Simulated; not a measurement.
**Moving the knobs of a GW run on SnO2 (1T monolayer)**

A base run on SnO2 (1T monolayer), then changed inputs.

Method: G0W0 on PBEsol, plane waves, PAW; PAW set soft_1.

In doubt: GW ran without a cut-off Coulomb interaction for the vacuum (step 4), so the values of those runs are not to be relied on.

**1. The starting structure**

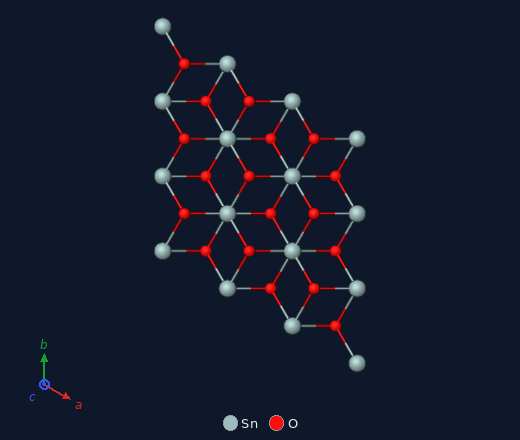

The starting structure, seen from above (tin teal, oxygen red). 3×3×1 cells are drawn. Some periodic images of atoms are drawn too.

The cell holds 3 atoms: 1 Sn and 2 O. Its edges and angles: a = 3.191 Å, b = 3.191 Å, c = 27.200 Å, α = 90.0°, β = 90.0°, γ = 120.0°. Vacuum lies along c.

The structure was relaxed with PBEsol. The runs that relaxed it are not among those shown. The Coulomb interaction is cut off across the vacuum.

**2. The base run: 3×3×1 mesh, 216 empty bands, screening to 54 eV, PAW set soft_1 files**

G0W0 replaces the xc potential by the self-energy, built once from these orbitals. Only a window of levels is corrected, while the sums run over the empty bands that the input names. This step takes PAW set soft_1 files.

File input.yaml:

```yaml
crystal:
  lattice:
    - [3.1913106965, 0.0, 0.0]
    - [-1.5956553482, 2.7637561345, 0.0]
    - [0.0, 0.0, 27.2]
  atoms:
    - { symbol: Sn, position: [0.0, 0.0, 0.5] }
    - { symbol: O, position: [0.3333333333, 0.6666666667, 0.5369635201] }
    - { symbol: O, position: [0.6666666667, 0.3333333333, 0.4630364799] }
  periodic: [true, true, false]
kpoints:
  mp_grid: { grid: [3, 3, 1] }
hamiltonian:
  xc: pbesol
  pseudopotentials: { kind: paw, paw: { folder: soft_1 }, xc_functional: pbe }
scf:
  occupations: { method: fixed }
gw:
  n_empty_bands: 216
  ecut_chi: 54.0
  qp_bands: [v2, c2]
  qp_kpoints: band_edges
  screening: { model: contour_deformation }
```

Started as:

```bash
dft run input.yaml --threads 4 --pin off --max-ram 17510MiB --backend cpu --events-out ev --progress --plain --runs-dir out
```

Numbers of over 12 decimals in the logs are rounded to 6 here.

The log of the run:

```text
Engine: dft, aarch64-unknown-linux-gnu
Pseudopotentials: kind: paw
Pseudopotential: Sn, paw, valence charge 14, recommended cutoff 420 eV (normal), soft_1/Sn.paw
Pseudopotential: O, paw, valence charge 6, recommended cutoff 420 eV (normal), soft_1/O.paw
Functional definition: PBEsol
  exchange = pbesol_x
  correlation = pbesol_c
Crystal: 3 atoms, lattice volume = 239.904 Å³
Basis set: ecut = 420 eV, 4759 PW (Γ)
Bands: 17, of which v1, the nominal top of the filled ones, is band 13 counted from 1 (12 counted from 0)
Symmetry: 12 space group operations
Space group: P-3m1 (ITA 164), of the structure as read, at distance tolerance 6.2e-5 Å
k-points: 3 of 9
Non-local potential: Sn, projectors of the file, l = 0: 2, l = 1: 2, l = 2: 2, l = 3: 1
Non-local potential: O, projectors of the file, l = 0: 2, l = 1: 2, l = 2: 1
PAW form: soft (Blöchl's): semilocal exchange-correlation on the pseudo side does not see the compensation charge
PAW frozen core: Sn, regenerated for the run's functional, and the local potential with it (the file was generated under x = pbe(κ = 0.804, μ = 0.219515), c = pbe(β = 0.066725))
PAW frozen core: O, regenerated for the run's functional, and the local potential with it (the file was generated under x = pbe(κ = 0.804, μ = 0.219515), c = pbe(β = 0.066725))
PAW one-centre angular grid: Sn, 590 points (default); XC on 64 Gauss nodes
PAW one-centre angular grid: O, 110 points (default); XC on 64 Gauss nodes
Initial density: superposition of atomic densities (neutral atoms: chi_scale 0, normalization atom)
Initial wavefunctions: pseudopotential atomic-orbital guess
Functional: x = pbesol(κ = 0.804, μ = 0.123457), c = pbesol(β = 0.046)
SCF iter   1: F=—  HF=-7073.650972 eV  |F-HF|=—  |Δ(HF+E_count)|=         —  Δρ=6.03e-2  dr2=9.29e0  ethr=3.10e-3  ⟨swp⟩=6.7  Hψ=299  notcnv=0  defer=4
preconditioner: auto → none  [insulator: Δε(μ)=4.517 eV  Ē_g=19.326 eV  n_scr=16 (ndim 8)  ℏωp=12.2 eV  f_vac=0.798  ε∞_Penn≈1.4]
SCF iter   2: F=—  HF=-7071.727917 eV  |F-HF|=—  |Δ(HF+E_count)|=    1.92e0  Δρ=4.25e-2  dr2=2.60e0  ethr=3.10e-3  ⟨swp⟩=5.3  Hψ=196  notcnv=0  defer=5
SCF iter   3: F=—  HF=-7071.004099 eV  |F-HF|=—  |Δ(HF+E_count)|=   7.24e-1  Δρ=9.67e-3  dr2=1.07e-1  ethr=3.10e-3  ⟨swp⟩=4.7  Hψ=163  notcnv=0  defer=4
SCF iter   4: F=—  HF=-7070.989617 eV  |F-HF|=—  |Δ(HF+E_count)|=   1.45e-2  Δρ=8.50e-4  dr2=2.55e-3  ethr=4.10e-4  ⟨swp⟩=4.0  Hψ=110  notcnv=0  defer=6
SCF iter   5: F=—  HF=-7070.988763 eV  |F-HF|=—  |Δ(HF+E_count)|=   8.55e-4  Δρ=3.20e-4  dr2=1.32e-4  ethr=9.83e-6  ⟨swp⟩=4.3  Hψ=135  notcnv=0  defer=6
SCF iter   6: F=—  HF=-7070.988749 eV  |F-HF|=—  |Δ(HF+E_count)|=   1.39e-5  Δρ=1.16e-4  dr2=2.28e-5  ethr=5.06e-7  ⟨swp⟩=3.0  Hψ=116  notcnv=0  defer=6
SCF iter   7: F=—  HF=-7070.988743 eV  |F-HF|=—  |Δ(HF+E_count)|=   5.74e-6  Δρ=2.46e-5  dr2=9.97e-7  ethr=8.77e-8  ⟨swp⟩=2.7  Hψ=103  notcnv=0  defer=6
SCF iter   8: F=-7070.988743 eV  HF=-7070.988743 eV  |F-HF|=1.54e-8  |Δ(HF+E_count)|=   2.51e-7  Δρ=3.92e-6  dr2=3.28e-8  ethr=3.85e-10  ⟨swp⟩=14.7  Hψ=384  notcnv=0
SCF 1 converged in 8 iterations: F = -7070.988743 eV  dr2 = 3.28e-8
[...]
NSCF: frozen V_eff on 3 k-points
G₀W₀ screening: q 1/3
[... further progress lines ...]
NSCF: frozen V_eff on 1 k-points
SCF converged after 8 iterations
Free energy (F): -7070.988743 eV
Harris-Foulkes:  -7070.988743 eV  (|F-HF|=1.54e-8)
Internal energy: -7070.988743 eV  (E = F + TS)
E sigma→0 (E₀):  -7070.988743 eV
Fermi energy:    -8.479557 eV
--- Per-component energies (eV) ---
  E_band       = -503.973220
  E_kinetic    = 506.672773
  E_local      = -42024.620614  (includes V_loc(G=0)·N_el)
  E_nonlocal   = 252.547341
  E_hartree    = 20718.653411
  E_xc         = -265.197863
  E_vxc        = -260.963104  (∫ρ·V_xc dr)
  E_paw        = -4613.436573  (= ΣΔE_a)
  E_vpaw       = -414.923882  (= ΣTr[D̂ρ^β])
  E_aug_tail   = 0.001864  (compensation charges beyond the density's cutoff)
  E_ewald      = 18354.035504
  E_core_change = 0.355415  (= ΣΔE_core)
  E_smearing   = -0.000000  (= −TS)
  E_closure    = -0.000000  (closes the sum)
  Σ components = -7070.988743   (vs F -7070.988743, Δ=0.00e0)
--- Band table (eV) ---
  k-point 0: bands = [... 9 lower, -9.5261, -9.0297, -9.0297, -8.9643, -5.5633, -2.5308, -0.1605, -0.1493]
  k-point 1: bands = [... 9 lower, -10.9382, -9.6356, -8.7146, -8.4796, -2.9585, -0.9961, 1.2177, 1.9919]
  k-point 2: bands = [... 9 lower, -11.9619, -10.9853, -8.4911, -8.4911, -1.8183, 1.6383, 2.0903, 2.0903]
--- G₀W₀: contour deformation, 6 samples at zero and on the imaginary axis and 2 off it, 9 q-points, 216 empty bands' worth ---
  eigenvalues of the whole cell's RPA ε∞ on this k-mesh (on a slab, of 1 + 4πα/V) = 1.1053, 1.7433, 1.7433; static W/v taken at q = 0 is 0.691001
  gw.qp_kpoints: band_edges: 3 of 3 stored k-points solved, in 1 pass; an edge of the gap read off the rows below is read off those points alone
  `?` marks the rows in doubt; gw_qp.tsv's column doubts and the gw_qp event give each row's grounds
    ik  band        ε_KS         Σx   Σc(E_QP)       V_xc       Z   E_QP_lin       E_QP  E_QP is
     0    12     -9.0297   -26.7242     4.4283   -21.5310  0.7443    -9.8088    -9.7945  root
     0    13     -8.9643   -23.9263     4.5915   -18.4538  0.7356    -9.8670    -9.8453  root
     0    14     -5.5633   -13.0978    -2.6441   -17.0238  0.8036    -4.2544    -4.2813  root
     0    15     -2.5308    -9.4620    -3.3496   -14.1432  0.8263    -1.1512    -1.1992  root
     1    12     -8.7146   -26.4370     4.3311   -21.3659  0.7484    -9.4667    -9.4545  root
     1    13     -8.4796   -25.8939     4.8629   -20.1689  0.7365    -9.3608    -9.3417  root
     1    14     -2.9585   -14.6065    -3.3535   -19.8373  0.7829    -1.0137    -1.0812  root
     1    15     -0.9961    -7.5000    -3.8153   -12.6570  0.8127     0.3805     0.3456  root
     2    12     -8.4911   -26.1161     4.7434   -20.5227  0.7396    -9.3590    -9.3410  root
     2    13     -8.4911   -26.1161     4.7434   -20.5227  0.7396    -9.3590    -9.3410  root
     2    14     -1.8183   -15.1528    -3.7543   -21.0392  0.7744     0.4278     0.3137  root ?
     2    15      1.6383    -8.5990    -4.3942   -14.6323  0.7594     3.3061     3.2774  root
```

Wall time 7.4 s (4 threads of Arm Neoverse V1, shared host); peak memory 0.85 GiB.

This step gave:

| Item | Value |
| --- | --- |
| bands summed | 229 |
| plane waves in the screening matrix | 183 |
| q-points in the mesh | 9 |
| G0W0 gap on the mesh | 5.060 eV |
| k of the valence top | 0.3333, 0.3333, 0 |
| k of the conduction bottom | 0, 0, 0 |
| starting gap on the mesh | 2.916 eV |
| Z at the valence top | 0.7396 |
| Z at the conduction bottom | 0.8036 |
| least direct G0W0 gap on the computed points | 5.513 eV |

The gap on the mesh goes from 2.92 eV to 5.06 eV, a correction of +2.14 eV. Between the two edge states, bare exchange in place of the xc potential would open the gap by 9.52 eV, and correlation takes back 7.39 eV.

**3. Variant: taller cell**

The cell differs from the one that the last finished run ended in (c 27.200 → 39.200 Å).

input.yaml, the sections that differ from step 2:

```yaml
crystal:
  lattice:
    - [3.1913106965, 0.0, 0.0]
    - [-1.5956553482, 2.7637561345, 0.0]
    - [0.0, 0.0, 39.2]
  atoms:
    - { symbol: Sn, position: [0.0, 0.0, 0.5] }
    - { symbol: O, position: [0.3333333333, 0.6666666667, 0.5256481568] }
    - { symbol: O, position: [0.6666666667, 0.3333333333, 0.4743518432] }
  periodic: [true, true, false]
gw:
  n_empty_bands: 311
  ecut_chi: 54.0
  qp_bands: [v2, c2]
  qp_kpoints: band_edges
  screening: { model: contour_deformation }
# kpoints, hamiltonian, scf: as in step 2
```

The log of the run:

```text
[...]
Crystal: 3 atoms, lattice volume = 345.744 Å³
Basis set: ecut = 420 eV, 6815 PW (Γ)
Bands: 17, of which v1, the nominal top of the filled ones, is band 13 counted from 1 (12 counted from 0)
[... 1 set-up line as in the run before ...]
[...]
k-points: 3 of 9
[...]
SCF iter   1: F=—  HF=-7073.650756 eV  |F-HF|=—  |Δ(HF+E_count)|=         —  Δρ=5.02e-2  dr2=9.29e0  ethr=3.10e-3  ⟨swp⟩=7.3  Hψ=305  notcnv=0  defer=4
[...]
SCF iter   8: F=-7070.988832 eV  HF=-7070.988832 eV  |F-HF|=4.13e-8  |Δ(HF+E_count)|=   1.50e-7  Δρ=4.15e-6  dr2=3.56e-8  ethr=3.85e-10  ⟨swp⟩=16.3  Hψ=329  notcnv=0
SCF 1 converged in 8 iterations: F = -7070.988832 eV  dr2 = 3.56e-8
[...]
NSCF: frozen V_eff on 3 k-points
G₀W₀ screening: q 1/3
[... further progress lines ...]
[...]
SCF converged after 8 iterations
Free energy (F): -7070.988832 eV
[...]
Internal energy: -7070.988832 eV  (E = F + TS)
E sigma→0 (E₀):  -7070.988832 eV
Fermi energy:    -8.479644 eV
[...]
--- Band table (eV) ---
  k-point 0: bands = [... 9 lower, -9.5262, -9.0298, -9.0298, -8.9642, -5.5633, -2.5307, -0.1786, -0.1690]
  k-point 1: bands = [... 9 lower, -10.9383, -9.6357, -8.7147, -8.4796, -2.9587, -0.9962, 1.2179, 1.9785]
  k-point 2: bands = [... 9 lower, -11.9620, -10.9854, -8.4912, -8.4912, -1.8185, 1.6382, 2.0902, 2.0902]
[...]
bands read: the sum over 324 bands ends inside a degenerate multiplet in 1 slot, whose members it reads at an even weight; the widest, k=0: bands 324 to 325 (counted from 1) at 1/2 each
[...]
0    12     -9.0298   -26.7241     4.4292   -21.5308  0.7441    -9.8081    -9.7938  root
     0    13     -8.9642   -23.9261     4.5885   -18.4534  0.7356    -9.8702    -9.8483  root
     0    14     -5.5633   -13.0980    -2.6463   -17.0239  0.8035    -4.2569    -4.2837  root
     0    15     -2.5307    -9.4623    -3.3529   -14.1434  0.8263    -1.1543    -1.2025  root
     1    12     -8.7147   -26.4370     4.3334   -21.3660  0.7482    -9.4643    -9.4523  root
     1    13     -8.4796   -25.8940     4.8600   -20.1691  0.7365    -9.3638    -9.3446  root
     1    14     -2.9587   -14.6066    -3.3556   -19.8375  0.7827    -1.0161    -1.0834  root
     1    15     -0.9962    -7.5004    -3.8178   -12.6575  0.8126     0.3778     0.3432  root
     2    12     -8.4912   -26.1160     4.7417   -20.5226  0.7395    -9.3608    -9.3428  root
     2    13     -8.4912   -26.1160     4.7417   -20.5226  0.7395    -9.3608    -9.3428  root
     2    14     -1.8185   -15.1529    -3.7571   -21.0393  0.7742     0.4245     0.3107  root ?
     2    15      1.6382    -8.5992    -4.3976   -14.6327  0.7594     3.3027     3.2741  root
```

Run time: 19 s. Hardware: 4 threads; peak memory 1.4 GiB.

The G0W0 gap on the mesh is 5.059 eV.

Against the base:

| setting | base | variant |
| --- | --- | --- |
| empty bands | 216 | 311 |
| cell height (Å) | 27.2 | 39.2 |

| quantity | variant | base |
| --- | --- | --- |
| starting gap on the mesh | 2.916 | 2.916 |
| G0W0 gap on the mesh | 5.059 | 5.060 |
| least direct G0W0 gap on the computed points | 5.510 | 5.513 |
| Z at the valence top | 0.740 | 0.740 |
| Z at the conduction bottom | 0.803 | 0.804 |

**4. Variant: repeated sheets, Coulomb interaction not cut**

The cell differs from the one that the last finished run ended in (c 39.200 → 26.000 Å).

input.yaml, the sections that differ from step 3:

```yaml
crystal:
  lattice:
    - [3.1913106965, 0.0, 0.0]
    - [-1.5956553482, 2.7637561345, 0.0]
    - [0.0, 0.0, 26.0]
  atoms:
    - { symbol: Sn, position: [0.0, 0.0, 0.5] }
    - { symbol: O, position: [0.3333333333, 0.6666666667, 0.5386695287] }
    - { symbol: O, position: [0.6666666667, 0.3333333333, 0.4613304713] }
  periodic: [true, true, true]
gw:
  n_empty_bands: 206
  ecut_chi: 54.0
  qp_bands: [v2, c2]
  qp_kpoints: band_edges
  screening: { model: contour_deformation }
# kpoints, hamiltonian, scf: as in step 3
```

The log of the run:

```text
[...]
Crystal: 3 atoms, lattice volume = 229.320 Å³
Basis set: ecut = 420 eV, 4551 PW (Γ)
Bands: 17, of which v1, the nominal top of the filled ones, is band 13 counted from 1 (12 counted from 0)
[... 1 set-up line as in the run before ...]
[...]
k-points: 3 of 9
[...]
SCF iter   1: F=—  HF=-7073.651843 eV  |F-HF|=—  |Δ(HF+E_count)|=         —  Δρ=6.17e-2  dr2=9.29e0  ethr=3.10e-3  ⟨swp⟩=5.7  Hψ=277  notcnv=0  defer=3
[...]
SCF iter   8: F=-7070.989093 eV  HF=-7070.989093 eV  |F-HF|=1.46e-10  |Δ(HF+E_count)|=   3.34e-8  Δρ=2.15e-6  dr2=5.92e-9  ethr=3.85e-10  ⟨swp⟩=11.3  Hψ=248  notcnv=0
SCF 1 converged in 8 iterations: F = -7070.989093 eV  dr2 = 5.92e-9
[...]
G₀W₀ screening: q 1/3
[... further progress lines ...]
[...]
SCF converged after 8 iterations
Free energy (F): -7070.989093 eV
[...]
Internal energy: -7070.989093 eV  (E = F + TS)
E sigma→0 (E₀):  -7070.989093 eV
Fermi energy:    -5.789623 eV
[...]
--- Band table (eV) ---
  k-point 0: bands = [... 9 lower, -6.8361, -6.3397, -6.3397, -6.2742, -2.8733, 0.1592, 2.5065, 2.5284]
  k-point 1: bands = [... 9 lower, -8.2482, -6.9457, -6.0246, -5.7896, -0.2686, 1.6938, 3.9077, 4.6707]
  k-point 2: bands = [... 9 lower, -9.2720, -8.2954, -5.8011, -5.8011, 0.8716, 4.3282, 4.7802, 4.7802]
[...]
0    12     -6.3397   -26.7373     4.4831   -21.5310  0.7419    -7.0757    -7.0629  root
     0    13     -6.2742   -23.9990     4.6584   -18.4536  0.7335    -7.1835    -7.1612  root
     0    14     -2.8733   -13.0437    -2.6815   -17.0240  0.8010    -1.5463    -1.5746  root
     0    15      0.1592    -9.4365    -3.3804   -14.1432  0.8230     1.5326     1.4855  root
     1    12     -6.0246   -26.4604     4.3910   -21.3661  0.7459    -6.7390    -6.7279  root
     1    13     -5.7896   -25.9379     4.9203   -20.1691  0.7343    -6.6566    -6.6380  root
     1    14     -0.2686   -14.5841    -3.3800   -19.8374  0.7804     1.6732     1.6047  root
     1    15      1.6938    -7.4796    -3.8426   -12.6571  0.8100     3.0640     3.0288  root
     2    12     -5.8011   -26.1532     4.8003   -20.5228  0.7374    -6.6485    -6.6313  root
     2    13     -5.8011   -26.1532     4.8003   -20.5228  0.7374    -6.6485    -6.6313  root
     2    14      0.8716   -15.1357    -3.7791   -21.0393  0.7719     3.1106     2.9960  root ?
     2    15      4.3282    -8.5933    -4.4183   -14.6325  0.7566     5.9769     5.9491  root
```

Wall time 6.3 s (4 threads); peak memory 0.79 GiB.

Against the base:

| setting | base | variant |
| --- | --- | --- |
| empty bands | 216 | 206 |
| cell height (Å) | 27.2 | 26.0 |
| Coulomb cut-off | across the vacuum | none |

| quantity | variant | base |
| --- | --- | --- |
| starting gap on the mesh | 2.916 | 2.916 |
| G0W0 gap on the mesh | 5.057 | 5.060 |
| least direct G0W0 gap on the computed points | 5.488 | 5.513 |
| Z at the valence top | 0.737 | 0.740 |
| Z at the conduction bottom | 0.801 | 0.804 |

**5. Outcome**

| Item | Value |
| --- | --- |
| base | 5.06 eV, 7.4 s |
| taller cell | 5.06 eV, 19 s |
| repeated sheets, Coulomb interaction not cut | 5.06 eV, 6.3 s |

Taller cell: the gap moves by −0.001 eV and the time by a factor of 2.5. The variant differs from the base in empty bands and cell height together, so the change can't be laid to one of them. Repeated sheets, Coulomb interaction not cut: the gap moves by −0.003 eV; such settings are too crude to quote. The variant differs from the base in empty bands, cell height and Coulomb cut-off together, so the change can't be laid to one of them. All runs here use a coarse mesh and modest cutoffs; they test settings and are not final values. Mesh or cutoff lie under what a gap needs, so these runs test behaviour and cost; their gaps are not to be quoted. The mesh in the plane is coarse for a sheet; gap and any exciton binding can still move on denser ones. The many-body steps are scalar-relativistic: spin-orbit coupling is not in them.

[Paths, hosts, dates, memory and timing lines, banners, echoed tables and standing remarks are left out of the program output.]

[Logs are printed without paths, hosts, clocks, repeated set-up lines and the standing remarks that a program may print on its own settings, such as how far it seeks lower states.]

[Runs of the session that timed out or met a known fault of the program may be left out.]

[Cells called generated may have been cut or substituted from an entry of the Crystallography Open Database or the Materials Project.]

[Hosts, paths, dates, database ids (printed as entryN), source tags and the programs' standing remarks are cut or masked in the printed files.]
